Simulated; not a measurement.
**PbS: single-point calculation**

System: PbS (slab, 4 atoms in the cell).
Method: Hartree-Fock, plane waves, PAW.

The run did not end well. The geometry comes from this level: r2SCAN.

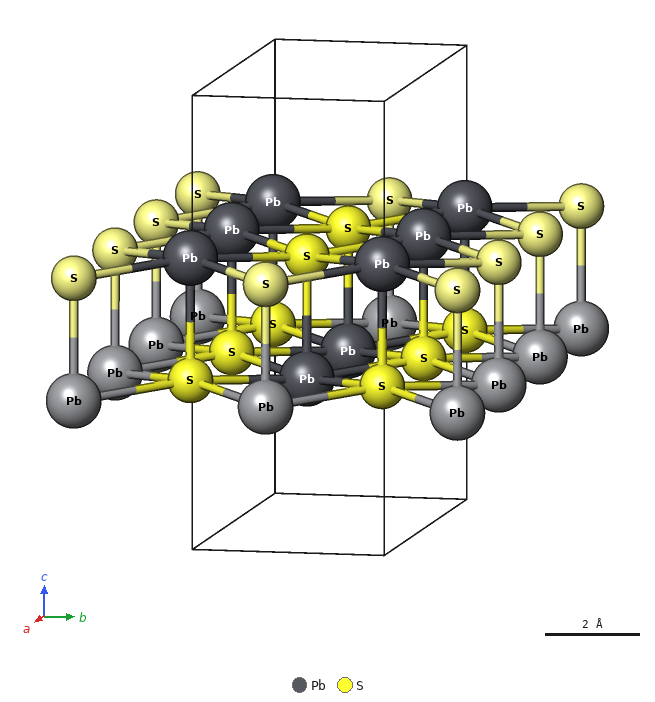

The structure as given in the input (ball-and-stick view of the 2 × 1 repeat of the cell, with the vacuum cut short, seen slightly off an axis; neighbours outside the cell are drawn fainter). An atom can appear more than once, as a periodic image.

What the run reported:

| quantity | value |
| --- | --- |
| outcome | stopped at the time limit |
| hardware | 4 threads of Arm Neoverse V2, 24 GiB of memory available, shared host |
| wall time | 7.7 min (CPU time 30 min) |
| peak memory | 4 GiB |

The run was cut off by its time limit, so the output is incomplete. The program warns: the exchange loop's threshold is looser than advised for the stress; the SCF threshold is looser than advised for the printed stress.

Input file:
```yaml
crystal:
  lattice:
    - [4.2169521042, 0.0, 0.0]
    - [0.0, 4.2158818309, 0.0]
    - [0.0, 0.0, 28.8670375036]
  atoms:
    - { symbol: Pb, position: [0.0511194342, 0.0, 0.3786677075] }
    - { symbol: S, position: [0.5488805658, 0.5, 0.3716141771] }
    - { symbol: Pb, position: [0.5511194342, 0.5, 0.2795224513] }
    - { symbol: S, position: [0.0488805658, 0.0, 0.2865759817] }
  periodic: [true, true, false]
kpoints:
  mp_grid: { grid: [4, 4, 1] }
  band_path:
    path:
      - [0.0, 0.0, 0.0]
      - [0.5, 0.0, 0.0]
      - [0.5, 0.5, 0.0]
      - [0.0, 0.5, 0.0]
      - [0.40625, 0.0, 0.0]
      - [0.0, 0.421875, 0.0]
      - [0.0, 0.4, 0.0]
    npoints: 1
hamiltonian:
  xc: hf
scf:
  occupations: { method: fixed }
  n_extra_bands: 5
output:
  forces: true
  stress: true
  eigenvalues: true
```

Launched with:
```bash
dft run input.yaml --threads 4 --pin off --max-ram 5529MiB --backend cpu --events-out ev --progress --plain --runs-dir out
```

What the program printed:
```
Warning: output.stress: scf.convergence.dr2_threshold = 1e-7 eV (the SCF's general default) is looser than the 4e-10 eV advised for a printed stress (1e-10 eV for each atom of the cell: 4). What an SCF threshold leaves in a stress goes as its square root, and in the free energy as the threshold itself, and one threshold admits the most on a small cell: of the crystals measured, under no hybrid functional and no lock of the moments, on runs that ended without the residual-converged pass, on stresses that held no estimate of that error, the worst erred by over 100 MPa in a component at 1e-7 eV an atom and by under 5 at 1e-10. Set scf.convergence.dr2_threshold to 4e-10 eV or tighter. The threshold is an SCF's pass mark: one that does not reach it within its budget of iterations ends unconverged, or closes short of it on a stop that the run arms, and scf.convergence.dr2_threshold's page says what that costs each kind of run
Warning: output.stress: scf.exx.energy_threshold = 1e-6 eV is looser than the 4e-8 eV advised for a stress under a hybrid functional (1e-8 eV for each atom of the cell: 4). Every SCF of the exchange loop can meet its threshold on dr2 while the loop round them stops early: no threshold on dr2 bounds what that leaves in the stress. Set scf.exx.energy_threshold to 4e-8 eV or tighter. The threshold is the loop's pass mark: a loop that does not reach it within its budget of cycles ends unconverged, and scf.exx.energy_threshold's page has the law
scf.n_extra_bands = 5 over 20 filled bands (N_el = 40.0): the run solves 25 bands
Engine: dft, aarch64-unknown-linux-gnu
Pseudopotentials: kind: paw
Pseudopotential: Pb, paw, valence charge 14, recommended cutoff 420 eV (normal), Pb.paw
Pseudopotential: S, paw, valence charge 6, recommended cutoff 420 eV (normal), S.paw
Functional definition: HF
  exchange = exact_x
  correlation = 0
davidson cushion auto → on  (no smearing: the cushion is to keep the highest requested band from converging to the state above it; pin scf.eigensolver.cushion to override)
Crystal: 4 atoms, lattice volume = 513.203 Å³
Basis set: ecut = 420 eV, 9933 PW (Γ)
Bands: 25, of which v1, the nominal top of the filled ones, is band 20 counted from 1 (19 counted from 0)
Symmetry: 4 space group operations
Space group: Pmn21 (ITA 31), of the structure as read, at distance tolerance 8.0e-5 Å
k-points: 9 of 16 (time reversal used)
Non-local potential: Pb, projectors of the file, l = 0: 2, l = 1: 2, l = 2: 2, l = 3: 2
Non-local potential: S, projectors of the file, l = 0: 2, l = 1: 2, l = 2: 2
PAW form: soft (Blöchl's): semilocal exchange-correlation on the pseudo side does not see the compensation charge
PAW frozen core: Pb, regenerated for the run's functional, and the local potential with it (the file was generated under x = pbe(κ = 0.804, μ = 0.2195149727645171), c = pbe(β = 0.06672455060314922))
PAW frozen core: S, regenerated for the run's functional, and the local potential with it (the file was generated under x = pbe(κ = 0.804, μ = 0.2195149727645171), c = pbe(β = 0.06672455060314922))
PAW one-centre angular grid: Pb, 590 points (default); XC on 64 Gauss nodes
PAW one-centre angular grid: S, 110 points (default); XC on 64 Gauss nodes
Initial density: superposition of atomic densities (neutral atoms: chi_scale 0, normalization atom), corrected by the library's trained network
Initial wavefunctions: pseudopotential atomic-orbital guess
Functional: x = pbe(κ = 0.804, μ = 0.2195149727645171), c = none, warm-up for x = 0 pbe(κ = 0.804, μ = 0.2195149727645171) + 1 exact, c = none
SCF iter   1: F=—  HF=-25310.106735 eV  |F-HF|=—  |Δ(HF+E_count)|=         —  Δρ=2.40e-3  dr2=5.44e-2  ethr=1.77e-3  ⟨swp⟩=12.9  Hψ=1148  notcnv=0
preconditioner: auto → none  [insulator: Δε(μ)=1.728 eV  Ē_g=13.778 eV  n_scr=52 (ndim 8)  ℏωp=10.4 eV  f_vac=0.753]
SCF iter   2: F=—  HF=-25310.096980 eV  |F-HF|=—  |Δ(HF+E_count)|=   9.76e-3  Δρ=1.12e-3  dr2=1.52e-2  ethr=1.36e-4  ⟨swp⟩=5.9  Hψ=842  notcnv=0  defer=3
iter 3 solved again at ethr=1.93e-6 eV; its pass at ethr=3.80e-5 eV (dr2=7.72e-4 eV) is discarded
SCF iter   3: F=—  HF=-25310.092891 eV  |F-HF|=—  |Δ(HF+E_count)|=   4.09e-3  Δρ=3.79e-4  dr2=7.41e-4  ethr=1.93e-6  ⟨swp⟩=4.8  Hψ=1262  notcnv=0  defer=3
SCF iter   4: F=-25310.092821 eV  HF=-25310.092856 eV  |F-HF|=3.50e-5  |Δ(HF+E_count)|=   3.47e-5  Δρ=1.83e-4  dr2=2.13e-4  ethr=1.85e-6  ⟨swp⟩=4.7  Hψ=630  notcnv=0  defer=6
SCF 1 stopped early in 4 iterations: F = -25310.092821 eV  dr2 = 2.13e-4
  greatest PAW one-centre occupation: 0.982 electrons in one spin orbital (limit 2), on the Pb atom at site 2 (counted from 0), in its partial waves of l = 2
Initial density: handed on by an earlier stage of this run
Initial wavefunctions: those handed on with the density
Functional: x = 0 pbe(κ = 0.804, μ = 0.2195149727645171) + 1 exact, c = none
Frozen-core exchange: fock
SCF iter   1: F=—  HF=-25321.027354 eV  |F-HF|=—  |Δ(HF+E_count)|=         —  Δρ=7.14e-3  dr2=1.92e-1  ethr=5.34e-6  ⟨swp⟩=16.7  Hψ=1535  notcnv=0
preconditioner: auto → none  [insulator: Δε(μ)=6.568 eV  Ē_g=12.912 eV  n_scr=52 (ndim 8)  ℏωp=6.6 eV  f_vac=0.750]
SCF iter   2: F=—  HF=-25320.929842 eV  |F-HF|=—  |Δ(HF+E_count)|=   9.75e-2  Δρ=2.47e-3  dr2=1.91e-1  ethr=5.34e-6  ⟨swp⟩=5.3  Hψ=976  notcnv=0  defer=5
SCF iter   3: F=—  HF=-25321.455920 eV  |F-HF|=—  |Δ(HF+E_count)|=   5.26e-1  Δρ=3.07e-3  dr2=7.62e-2  ethr=5.34e-6  ⟨swp⟩=8.2  Hψ=1137  notcnv=0  defer=5
SCF iter   4: F=—  HF=-25321.528150 eV  |F-HF|=—  |Δ(HF+E_count)|=   7.22e-2  Δρ=1.44e-3  dr2=1.90e-2  ethr=5.34e-6  ⟨swp⟩=5.7  Hψ=963  notcnv=0
SCF iter   5: F=—  HF=-25321.540419 eV  |F-HF|=—  |Δ(HF+E_count)|=   1.23e-2  Δρ=4.48e-4  dr2=2.55e-3  ethr=5.34e-6  ⟨swp⟩=5.2  Hψ=930  notcnv=0
SCF iter   6: F=—  HF=-25321.540895 eV  |F-HF|=—  |Δ(HF+E_count)|=   4.76e-4  Δρ=2.68e-4  dr2=7.23e-4  ethr=3.18e-6  ⟨swp⟩=4.8  Hψ=618  notcnv=0
SCF iter   7: F=-25321.540922 eV  HF=-25321.541008 eV  |F-HF|=8.56e-5  |Δ(HF+E_count)|=   1.13e-4  Δρ=1.04e-4  dr2=1.39e-4  ethr=1.17e-6  ⟨swp⟩=5.7  Hψ=767  notcnv=0
SCF 2 stopped early in 7 iterations: F = -25321.540922 eV  dr2 = 1.39e-4
  Residual-converged pass: ⟨swp⟩=5.2  Hψ=915  notcnv=0  max |occ|·‖R‖ = 5.8e-6 eV (tolerance 6.7e-6 eV)  dr2=1.40e-4  dr2_onsite=1.87e-6  max |Δocc| = 0.0e0
  greatest PAW one-centre occupation: 0.984 electrons in one spin orbital (limit 2), on the Pb atom at site 2 (counted from 0), in its partial waves of l = 2
hybrid outer 1: dexx = +1.091e0 eV, tail = 7.93e-3 eV
Frozen-core exchange: fock
SCF iter   1: F=—  HF=-25321.520623 eV  |F-HF|=—  |Δ(HF+E_count)|=         —  Δρ=1.75e-4  dr2=2.29e-4  ethr=9.91e-5  ⟨swp⟩=2.9  Hψ=505  notcnv=0
preconditioner: auto → none  [insulator: Δε(μ)=6.837 eV  Ē_g=12.940 eV  n_scr=52 (ndim 8)  ℏωp=6.6 eV  f_vac=0.754]
SCF iter   2: F=—  HF=-25321.521281 eV  |F-HF|=—  |Δ(HF+E_count)|=   6.58e-4  Δρ=1.21e-4  dr2=9.86e-5  ethr=3.04e-7  ⟨swp⟩=5.7  Hψ=932  notcnv=0
SCF iter   3: F=—  HF=-25321.521360 eV  |F-HF|=—  |Δ(HF+E_count)|=   7.88e-5  Δρ=3.37e-5  dr2=1.47e-5  ethr=1.42e-7  ⟨swp⟩=5.6  Hψ=880  notcnv=0
SCF iter   4: F=—  HF=-25321.521356 eV  |F-HF|=—  |Δ(HF+E_count)|=   4.14e-6  Δρ=1.52e-5  dr2=2.84e-6  ethr=2.95e-8  ⟨swp⟩=6.0  Hψ=811  notcnv=0
SCF iter   5: F=-25321.521356 eV  HF=-25321.521356 eV  |F-HF|=3.01e-7  |Δ(HF+E_count)|=   5.37e-8  Δρ=6.81e-6  dr2=4.31e-7  ethr=4.77e-9  ⟨swp⟩=6.1  Hψ=709  notcnv=0
SCF 3 stopped early in 5 iterations: F = -25321.521356 eV  dr2 = 4.31e-7
  Residual-converged pass: ⟨swp⟩=4.2  Hψ=684  notcnv=0  max |occ|·‖R‖ = 6.4e-6 eV (tolerance 6.7e-6 eV)  dr2=4.14e-7  dr2_onsite=1.40e-8  max |Δocc| = 0.0e0
  greatest PAW one-centre occupation: 0.984 electrons in one spin orbital (limit 2), on the Pb atom at site 0 (counted from 0), in its partial waves of l = 2
hybrid outer 2: dexx = +7.117e-4 eV, tail = 5.13e-5 eV, Δε = 3.24e-2 eV (about 3.59e-3 eV left of the loop's levels), ΔF = 2.23e-1 eV/Å (tail 9.35e-2)
Frozen-core exchange: fock
SCF iter   1: F=—  HF=-25321.521255 eV  |F-HF|=—  |Δ(HF+E_count)|=         —  Δρ=2.25e-5  dr2=2.25e-6  ethr=6.41e-7  ⟨swp⟩=3.8  Hψ=515  notcnv=0
preconditioner: auto → none  [insulator: Δε(μ)=6.840 eV  Ē_g=12.944 eV  n_scr=52 (ndim 8)  ℏωp=6.6 eV  f_vac=0.754]
SCF iter   2: F=—  HF=-25321.521259 eV  |F-HF|=—  |Δ(HF+E_count)|=   3.46e-6  Δρ=1.38e-5  dr2=8.66e-7  ethr=3.97e-9  ⟨swp⟩=6.9  Hψ=859  notcnv=0
SCF iter   3: F=—  HF=-25321.521259 eV  |F-HF|=—  |Δ(HF+E_count)|=   3.45e-7  Δρ=4.40e-6  dr2=2.09e-7  ethr=1.58e-9  ⟨swp⟩=6.3  Hψ=872  notcnv=0
SCF iter   4: F=—  HF=-25321.521259 eV  |F-HF|=—  |Δ(HF+E_count)|=   2.80e-9  Δρ=1.82e-6  dr2=2.50e-8  ethr=3.37e-10  ⟨swp⟩=7.7  Hψ=776  notcnv=0
SCF iter   5: F=—  HF=-25321.521259 eV  |F-HF|=—  |Δ(HF+E_count)|=   2.12e-9  Δρ=4.67e-7  dr2=3.16e-9  ethr=4.08e-11  ⟨swp⟩=7.2  Hψ=802  notcnv=0  defer=5
SCF iter   6: F=—  HF=-25321.521259 eV  |F-HF|=—  |Δ(HF+E_count)|=   3.29e-9  Δρ=2.40e-7  dr2=7.86e-10  ethr=3.32e-12  ⟨swp⟩=9.2  Hψ=901  notcnv=0  defer=8  reapply=1
SCF iter   7: F=-25321.521259 eV  HF=-25321.521259 eV  |F-HF|=1.71e-10  |Δ(HF+E_count)|=  9.75e-10  Δρ=1.26e-7  dr2=2.51e-10  ethr=1.00e-12  ⟨swp⟩=12.1  Hψ=1024  notcnv=3
SCF 4 converged in 7 iterations: F = -25321.521259 eV  dr2 = 2.51e-10
  Residual-converged pass: ⟨swp⟩=2.8  Hψ=450  notcnv=0  max |occ|·‖R‖ = 4.9e-7 eV (tolerance 5.4e-7 eV)  dr2=2.50e-10  dr2_onsite=7.47e-12  max |Δocc| = 0.0e0
hybrid outer 3: dexx = +4.767e-6 eV, tail = 2.02e-7 eV, Δε = 1.62e-3 eV (about 2.01e-4 eV left of the loop's levels), ΔF = 5.88e-3 eV/Å (tail 5.89e-3)
Frozen-core exchange: fock
SCF iter   1: F=—  HF=-25321.521258 eV  |F-HF|=—  |Δ(HF+E_count)|=         —  Δρ=8.22e-7  dr2=6.36e-9  ethr=2.53e-9  ⟨swp⟩=6.6  Hψ=551  notcnv=0
SCF iter   2: F=—  HF=-25321.521258 eV  |F-HF|=—  |Δ(HF+E_count)|=   1.75e-8  Δρ=6.46e-7  dr2=3.21e-9  ethr=5.49e-12  ⟨swp⟩=10.1  Hψ=1002  notcnv=2  defer=2
SCF iter   3: F=-25321.521258 eV  HF=-25321.521258 eV  |F-HF|=2.51e-10  |Δ(HF+E_count)|=   2.46e-9  Δρ=1.95e-7  dr2=3.83e-10  ethr=4.44e-12  ⟨swp⟩=9.3  Hψ=940  notcnv=2  defer=5
SCF 5 converged in 3 iterations: F = -25321.521258 eV  dr2 = 3.83e-10
  Residual-converged pass: ⟨swp⟩=3.0  Hψ=482  notcnv=0  max |occ|·‖R‖ = 5.1e-7 eV (tolerance 5.4e-7 eV)  dr2=3.84e-10  dr2_onsite=2.49e-11  max |Δocc| = 0.0e0
```

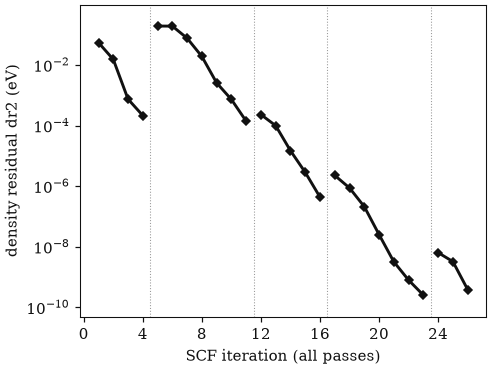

Convergence of the self-consistent field: density residual dr2 against the SCF iteration. The run starts with a semilocal functional; after that each stretch between dotted lines is one SCF of the hybrid functional between two exact rebuilds of the exchange operator by the outer loop. Early passes are stopped at a loose threshold. The 5 passes take 3 to 7 iterations each, 26 in all.

```
hybrid outer 4: dexx = +2.506e-8 eV, tail = 2.50e-9 eV, Δε = 1.72e-4 eV (about 3.15e-5 eV left of the loop's levels), ΔF = 1.57e-3 eV/Å (tail 8.02e-4)
the search or the solves at the SCF's close seem to have found levels that the self-consistency loop had missed (the run counts 3). By its estimate they hold under 1e-12 electrons; where the run keeps them, the occupations were computed again with them
NSCF: frozen V_eff on 7 k-points
```
